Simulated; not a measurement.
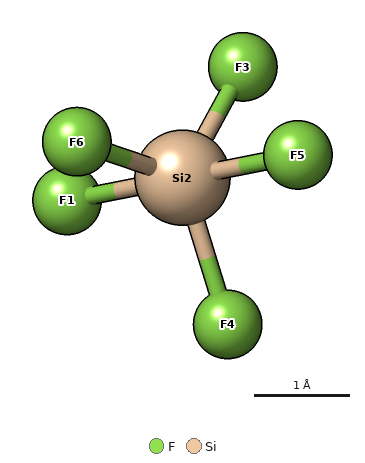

Fig. 1: The structure as given in the input (ball-and-stick view, seen at a tilt; atoms are numbered from 1 in the order of the input).

**Run report: SiF5 (charge −1), geometry relaxation**

SiF5, charge −1, SMILES F[Si-](F)(F)(F)F, computed with HF/3-21G, RHF.

The geometry comes from this level: PBE0-D4/def2-TZVPD. Figures and captions count atoms from 1; the log counts them from 0 in places.

**The input**
```yaml
crystal:
  periodic: [false, false, false]
  atoms:
    - {symbol: F, position_ang: [-0.716900, -1.106000, 1.023500]}
    - {symbol: Si, position_ang: [-0.000000, -0.000000, -0.000000]}
    - {symbol: F, position_ang: [-1.466700, 0.583500, -0.396400]}
    - {symbol: F, position_ang: [0.651500, -1.218400, -0.860200]}
    - {symbol: F, position_ang: [0.716500, 1.105800, -1.024000]}
    - {symbol: F, position_ang: [0.815500, 0.635100, 1.257000]}
basis:
  gaussian: {orbitals: 3-21G.json}
total_charge: -1
hamiltonian: {xc: hf}
relax: {f_tol: 0.002}
output: {orbitals: {seedname: orbitals}}
```

Launched with:
```bash
dft run molecule.yaml --threads 1 --pin off --max-ram 3480MiB --events-out events.jsonl --progress --plain --runs-dir runs
```

**The program's output**
```
The last accepted step is kept in runs//last_step.txt (removed where the run ends without a failure and the disk answers)
Functional definition: HF
  name "HF"
  exchange = exact_x
  correlation = 0
642 factors; integrals over basis functions are off by at most 6.0e-5 eV
mean field evaluation 1: about -21284.9271 eV, gradient 2.9e1 eV
mean field evaluation 2: about -21285.1794 eV, gradient 3.0e1 eV
mean field evaluation 4: about -21287.0168 eV, gradient 1.6e0 eV
mean field evaluation 8: about -21287.0345 eV, gradient 3.4e-2 eV
mean field -21287.03449214 eV, -782.2840887158 hartree, gradient 5.8e-5 eV, S^2 0.000000; 0 other end points of the search recorded, 0 dependent functions left out
the calculation of the forces begins
reference -21287.03449214 eV, -782.2840887158 hartree; 30, 30 occupied and 28, 28 virtual orbitals, 642 factors
relax step   1: F+E_penalty+E_count = -21287.03449214 eV  Δ(F+E_penalty+E_count) = +0.000e0 eV  max|allowed force component| = 2.913e-1 eV/Å  Δτ_max = 0.0000 Å  (32 SCF iters, accepted)
these checks for a lower state are left out or cut short: starts, cluster_reference, orbital_swaps, neighbouring_geometries, increment
642 factors; integrals over basis functions are off by at most 5.9e-5 eV
mean field evaluation 16: about -21287.0385 eV, gradient 4.5e-3 eV
mean field -21287.03857343 eV, -782.2842387008 hartree, gradient 1.1e-5 eV, S^2 0.000000; 0 other end points of the search recorded, 0 dependent functions left out
the calculation of the forces begins
reference -21287.03857343 eV, -782.2842387008 hartree; 30, 30 occupied and 28, 28 virtual orbitals, 642 factors
relax step   2: F+E_penalty+E_count = -21287.03857343 eV  Δ(F+E_penalty+E_count) = -4.081e-3 eV  max|allowed force component| = 1.496e-1 eV/Å  Δτ_max = 0.0061 Å  (32 SCF iters, accepted)
these checks for a lower state are left out or cut short: starts, cluster_reference, orbital_swaps, neighbouring_geometries, increment
642 factors; integrals over basis functions are off by at most 5.9e-5 eV
mean field -21287.04001591 eV, -782.2842917109 hartree, gradient 1.1e-5 eV, S^2 0.000000; 0 other end points of the search recorded, 0 dependent functions left out
the calculation of the forces begins
reference -21287.04001591 eV, -782.2842917109 hartree; 30, 30 occupied and 28, 28 virtual orbitals, 642 factors
relax step   3: F+E_penalty+E_count = -21287.04001591 eV  Δ(F+E_penalty+E_count) = -1.442e-3 eV  max|allowed force component| = 3.533e-3 eV/Å  Δτ_max = 0.0065 Å  (32 SCF iters, accepted)
these checks for a lower state are left out or cut short: starts, cluster_reference, orbital_swaps, neighbouring_geometries, increment
642 factors; integrals over basis functions are off by at most 5.9e-5 eV
mean field evaluation 32: about -21286.6420 eV, gradient 5.0e-3 eV
mean field -21287.04001686 eV, -782.2842917455 hartree, gradient 1.1e-5 eV, S^2 0.000000; 0 other end points of the search recorded, 0 dependent functions left out
the calculation of the forces begins
reference -21287.04001686 eV, -782.2842917455 hartree; 30, 30 occupied and 28, 28 virtual orbitals, 642 factors
relax step   4: F+E_penalty+E_count = -21287.04001686 eV  Δ(F+E_penalty+E_count) = -9.418e-7 eV  max|allowed force component| = 4.927e-5 eV/Å  Δτ_max = 0.0003 Å  (33 SCF iters, accepted)
```

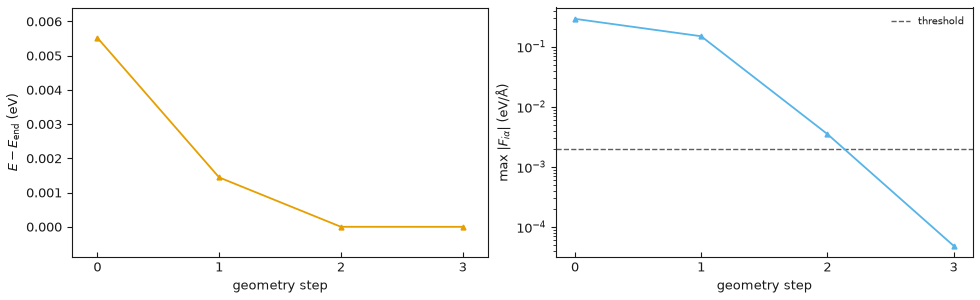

Fig. 2: Progress of the relaxation, step by step (the first geometry is step 0 here and step 1 in the log). The largest moves after the best rigid fit, 0.012 Å, are those of F1 and F5. Si stays in place. Among the contacts that change: F1–Si2 1.669 → 1.656 Å. The energy falls by 0.006 eV in 3 geometry steps. Largest force component: 0.29 eV/Å at the start, under 0.0001 eV/Å at the end. (Atoms are counted from 1 in the order of the input.)

```
642 factors; integrals over basis functions are off by at most 5.9e-5 eV
mean field -21287.04001686 eV, -782.2842917455 hartree, gradient 1.1e-5 eV, S^2 0.000000; 1 other end points of the search recorded, 0 dependent functions left out
the calculation of the forces begins
reference -21287.04001686 eV, -782.2842917455 hartree; 30, 30 occupied and 28, 28 virtual orbitals, 642 factors
Total energy: -21287.04001686 eV, -782.2842917455 hartree
Atom 0 at    -0.711358    -1.097676     1.016078 Å, force     0.000018     0.000002    -0.000005 eV/Å
Atom 1 at    -0.000018    -0.000001    -0.000018 Å, force     0.000024     0.000020     0.000049 eV/Å
Atom 2 at    -1.466820     0.583311    -0.396732 Å, force    -0.000015    -0.000006    -0.000033 eV/Å
Atom 3 at     0.651192    -1.218495    -0.860448 Å, force    -0.000024    -0.000046    -0.000022 eV/Å
Atom 4 at     0.711314     1.097669    -1.016125 Å, force    -0.000001     0.000027     0.000007 eV/Å
Atom 5 at     0.815588     0.635192     1.257144 Å, force    -0.000000     0.000005     0.000004 eV/Å
Dipole moment:    -0.000003    -0.000003    -0.000004 e Å
```

**Trajectory as extended XYZ (Å, eV, eV/Å), 4 frames, from step=1 to step=4**
```
6
Properties=species:S:1:pos:R:3:forces:R:3 step=1 energy=-21287.03449
F    -0.7169   -1.1060    1.0235    0.1898   0.2913  -0.2692
Si    0.0000    0.0000    0.0000   -0.0019  -0.0019  -0.0036
F    -1.4667    0.5835   -0.3964    0.0422  -0.0169   0.0107
F     0.6515   -1.2184   -0.8602   -0.0199   0.0356   0.0255
F     0.7165    1.1058   -1.0240   -0.1884  -0.2909   0.2706
F     0.8155    0.6351    1.2570   -0.0219  -0.0171  -0.0340
6
Properties=species:S:1:pos:R:3:forces:R:3 step=2 energy=-21287.03857
F    -0.7142   -1.1020    1.0198    0.0974   0.1496  -0.1379
Si    0.0000    0.0000    0.0000   -0.0011  -0.0010  -0.0020
F    -1.4663    0.5833   -0.3963    0.0032  -0.0015   0.0004
F     0.6513   -1.2181   -0.8600   -0.0021   0.0029   0.0020
F     0.7139    1.1018   -1.0202   -0.0965  -0.1492   0.1390
F     0.8153    0.6349    1.2567   -0.0009  -0.0007  -0.0014
6
Properties=species:S:1:pos:R:3:forces:R:3 step=3 energy=-21287.04002
F    -0.7114   -1.0977    1.0158   -0.0020  -0.0032   0.0035
Si    0.0000    0.0000    0.0000    0.0000   0.0000   0.0000
F    -1.4668    0.5835   -0.3966   -0.0004  -0.0002  -0.0004
F     0.6514   -1.2185   -0.8603   -0.0003  -0.0002  -0.0005
F     0.7111    1.0975   -1.0162    0.0025   0.0035  -0.0029
F     0.8156    0.6352    1.2571    0.0002   0.0002   0.0003
6
Properties=species:S:1:pos:R:3:forces:R:3 step=4 energy=-21287.04002
F    -0.7114   -1.0977    1.0161    0.0000   0.0000   0.0000
Si    0.0000    0.0000    0.0000    0.0000   0.0000   0.0000
F    -1.4668    0.5833   -0.3967    0.0000   0.0000   0.0000
F     0.6512   -1.2185   -0.8604    0.0000   0.0000   0.0000
F     0.7113    1.0977   -1.0161    0.0000   0.0000   0.0000
F     0.8156    0.6352    1.2571    0.0000   0.0000   0.0000
```

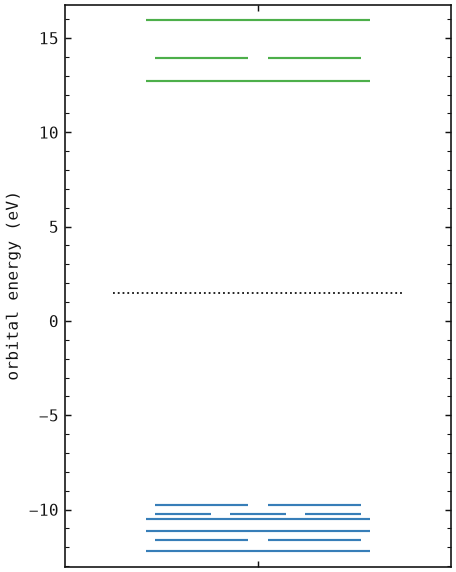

Fig. 3: Orbital energies near the frontier; the dotted line parts filled from empty levels, and levels within 0.02 eV of each other stand side by side. Highest filled −9.74 eV, lowest empty 12.75 eV, 22.49 eV apart.

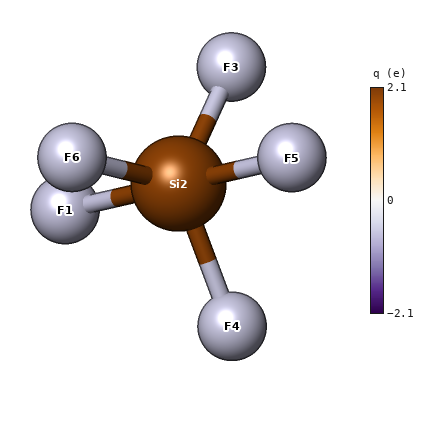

Fig. 4: Mulliken charges, as the colour of each atom (ball-and-stick view, seen at a tilt; atoms are numbered from 1 in the order of the input; Mulliken charges depend strongly on the basis). By element: F −0.61 to −0.59 and Si +1.99 e.

**Results in brief**

```tsv
quantity	value
outcome	converged
total energy	−782.284292 hartree
basis functions	58
largest force	0.000 eV/Å
SCF solution under orbital rotations	stable
HOMO	−9.74 eV
LUMO	12.75 eV
hardware	1 thread of Arm Neoverse V2, 24 GiB of memory available, shared host
wall time	2.6 s
peak memory	0.11 GiB
```
